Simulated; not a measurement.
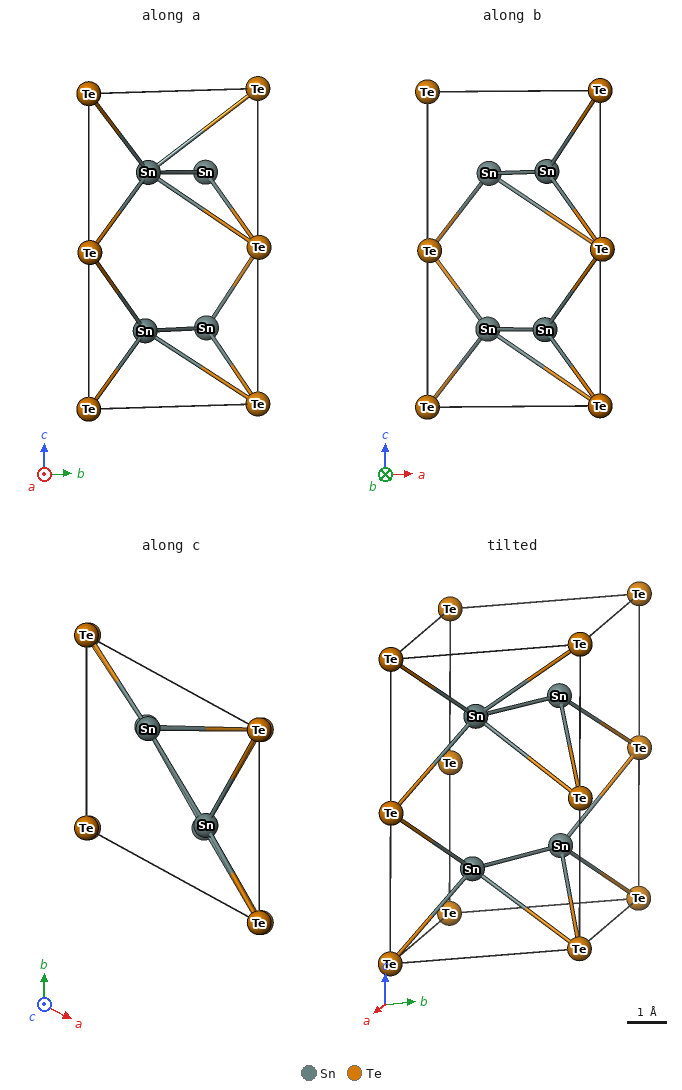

Figure: ball-and-stick view along the a axis, along the b axis, along the c axis and slightly off an axis. Thin lines show the unit cell, with boundary atoms drawn in all their periodic places.

Lattice parameters: a = 5.1246 Å, b = 5.0205 Å, c = 8.2083 Å, α = 88.256°, β = 90.437°, γ = 118.742°.

**From the views, write a CIF in P1 with every atom of the cell, with free fractional coordinates to two decimals.**

```cif
data_structure
_symmetry_space_group_name_H-M 'P 1'
_symmetry_Int_Tables_number 1
_cell_length_a 5.1246
_cell_length_b 5.0205
_cell_length_c 8.2083
_cell_angle_alpha 88.256
_cell_angle_beta 90.437
_cell_angle_gamma 118.742
_cell_volume 185.07
loop_
_atom_site_label
_atom_site_type_symbol
_atom_site_fract_x
_atom_site_fract_y
_atom_site_fract_z
_atom_site_occupancy
Sn1 Sn 0.35 0.70 0.25 1
Sn2 Sn 0.36 0.69 0.74 1
Sn3 Sn 0.68 0.33 0.24 1
Sn4 Sn 0.69 0.35 0.74 1
Te1 Te 0.00 0.00 0.00 1
Te2 Te 0.01 0.01 0.50 1
```

Starting structure: a textbook structure type filled with these elements (whether it is the usual form wasn't checked). Earlier steps of the study may have refined or changed the cell and positions. It was set up as input for a calculation with the program.

The PBE cell relaxation behind this (6 atoms in its input) was stopped at its time limit after 27 min of wall time on one thread of Arm Neoverse N1, with a peak memory of 0.88 GiB. The command was `dft run input.yaml --threads 1 --pin off --max-ram 2560MiB --backend cpu --events-out ev --progress --plain --runs-dir out`. The host was shared, and the program was a development build.
